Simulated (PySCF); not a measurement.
## Excited-state calculation, with input and output: C₇H₅N

The run: excited-state calculation of C₇H₅N. Method and program: TDA HSE06/pcseg-1, vertical, gas phase, core orbitals frozen in the response (PySCF 2.14.0).

The geometry comes from this level: GFN2-xTB. It belongs to a series of runs on one base structure; here: HSE06/pcseg-1; 6 states, TDA.

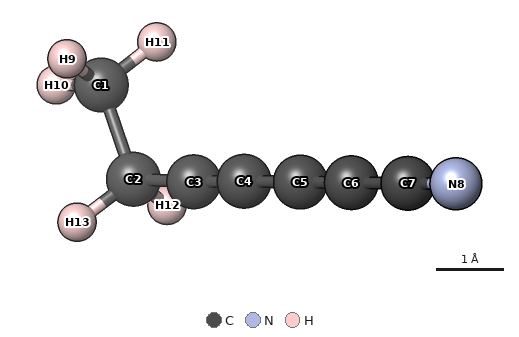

Fig. 1: The structure (ball-and-stick view, seen at a tilt; atoms are numbered from 1 in the order of the input). Bond lengths as drawn: C–C 1.21 to 1.53 Å, C–H 1.09 Å and C–N 1.15 Å.

## Input
```
{"job": {"kind": "uv", "xc": "HSE06", "basis": "pcseg-1", "nstates": 6, "ntriplets": 0, "tda": true}, "charge": 0, "multiplicity": 1}
C     -2.541956    -0.393054     0.531477
C     -1.763406    -0.181117    -0.769632
C     -0.342862    -0.160389    -0.531878
C      0.843703    -0.148850    -0.292263
C      2.167977    -0.130714    -0.047054
C      3.364863    -0.114472     0.176940
C      4.694780    -0.096781     0.426751
N      5.826524    -0.082375     0.640418
H     -2.267157    -1.340314     0.990105
H     -3.609758    -0.400455     0.326179
H     -2.328108     0.405881     1.237939
H     -2.057206     0.767592    -1.230554
H     -1.991783    -0.985711    -1.476156
```

The first line tells a small driver script what to run in PySCF; the rest is the geometry in Å.

Machine: 1 CPU thread, shared host.

Run as:
```bash
OMP_NUM_THREADS=1 python <driver script> task.json out
```

## Output
```
coarse grid: 11768 points
cycle   1  E = -323.8379088236  dE =  1.282e+00  |g| = 4.124e-01  |ddm| = 4.685e+00
cycle   2  E = -323.7240670532  dE =  1.138e-01  |g| = 8.068e-01  |ddm| = 1.470e+00
cycle   3  E = -323.8722172785  dE = -1.482e-01  |g| = 1.947e-01  |ddm| = 1.036e+00
cycle   4  E = -323.8811275174  dE = -8.910e-03  |g| = 5.829e-02  |ddm| = 2.322e-01
cycle   5  E = -323.8817271177  dE = -5.996e-04  |g| = 3.742e-02  |ddm| = 8.071e-02
cycle   6  E = -323.8820745618  dE = -3.474e-04  |g| = 6.787e-03  |ddm| = 3.623e-02
cycle   7  E = -323.8820842262  dE = -9.664e-06  |g| = 2.761e-03  |ddm| = 8.599e-03
final grid: 116312 points
cycle   8  E = -323.9365902176  dE = -5.977e-06  |g| = 9.217e-03  |ddm| = 1.296e-01
cycle   9  E = -323.9364467415  dE =  1.435e-04  |g| = 2.333e-02  |ddm| = 3.357e-02
cycle  10  E = -323.9366131033  dE = -1.664e-04  |g| = 3.053e-03  |ddm| = 2.590e-02
cycle  11  E = -323.9366157366  dE = -2.633e-06  |g| = 3.391e-04  |ddm| = 3.035e-03
cycle  12  E = -323.9366157530  dE = -1.644e-08  |g| = 2.254e-04  |ddm| = 4.805e-04
cycle  13  E = -323.9366157655  dE = -1.253e-08  |g| = 4.308e-05  |ddm| = 2.367e-04
cycle  14  E = -323.9366157659  dE = -3.974e-10  |g| = 2.446e-05  |ddm| = 6.091e-05
```

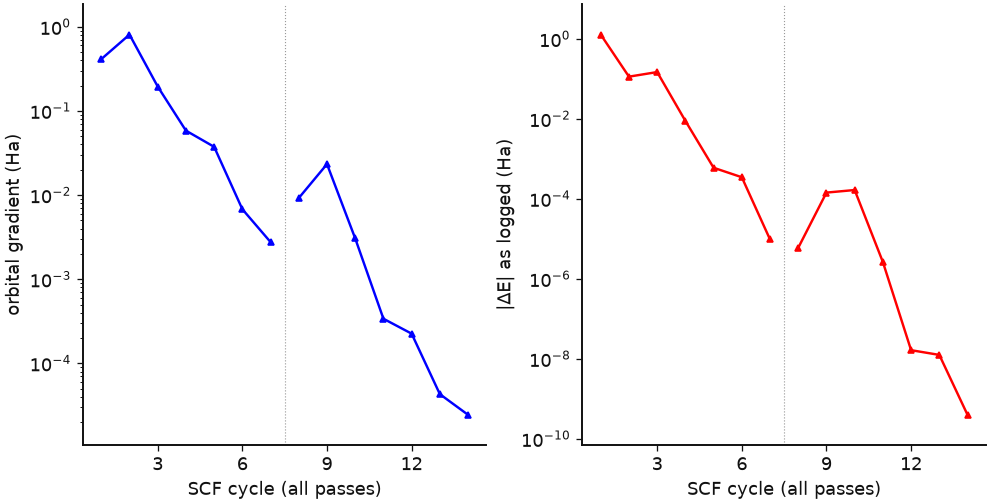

Fig. 2: Convergence of the self-consistent field: orbital gradient and size of the energy change against the SCF cycle. The dotted line marks the change from a coarse to the final integration grid. The first 7 cycles use a coarse grid, the final grid takes over at cycle 8, and the field converges after 14 cycles in all.

```
converged SCF energy = -323.9366157659

Static polarisability (au): isotropic 95.853, principal 41.989 45.442 200.128

Singlet excitations
state   eV       nm        f      main configurations
  1   3.9629    312.9   0.00000   H->L 0.58, H-1->L+1 0.41
  2   4.1142    301.4   0.00044   H-1->L 0.50, H->L+1 0.49
  3   4.1143    301.3   0.00021   H-1->L+1 0.58, H->L 0.41
  4   6.1769    200.7   0.00001   H-2->L 0.52, H-3->L+1 0.41
  5   6.3856    194.2   0.00036   H-3->L+1 0.54, H-2->L 0.42
  6   6.3865    194.1   0.00124   H-3->L 0.48, H-2->L+1 0.48
```

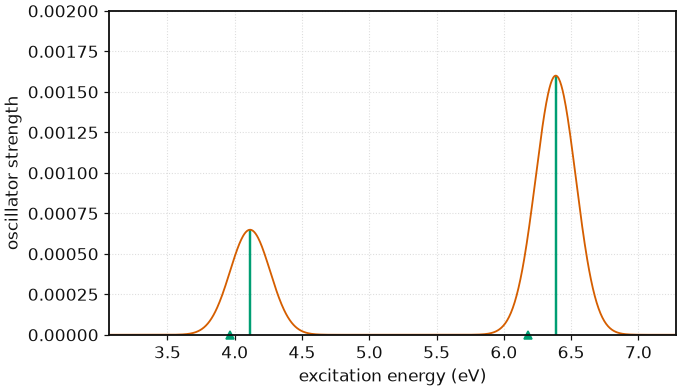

Fig. 3: Computed excitations as sticks (degenerate states added up, dark ones marked on the axis), with a Gaussian envelope of 0.35 eV full width at half maximum, scaled to the tallest. Of the 6 states the lowest lies at 3.96 eV (f = 0.000); the strongest line is at 6.39 eV, or 194 nm (f = 0.002, summed over 2 states that lie within 0.004 eV).

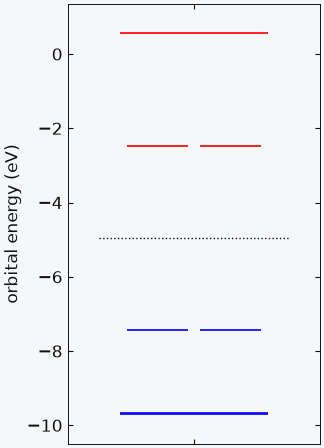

Fig. 4: Orbital energies near the frontier; the dotted line parts filled from empty levels, and levels within 0.02 eV of each other stand side by side. Highest filled −7.43 eV, lowest empty −2.49 eV, 4.94 eV apart.

## Results in brief

| quantity | value |
| --- | --- |
| outcome | converged |
| total energy | −323.936616 hartree |
| HOMO | −7.43 eV |
| LUMO | −2.49 eV |
| dipole moment | 6.65 D |
| mean polarisability | 95.85 a.u. |
| lowest excitation | 3.96 eV |
| wall time | 15 s |
| peak memory | 0.68 GiB |

## Remarks

Settings chosen away from the usual ones: HSE06/pcseg-1; 6 states, TDA.

Hardware: one thread of Arm Neoverse V2. The machine was shared with other jobs.
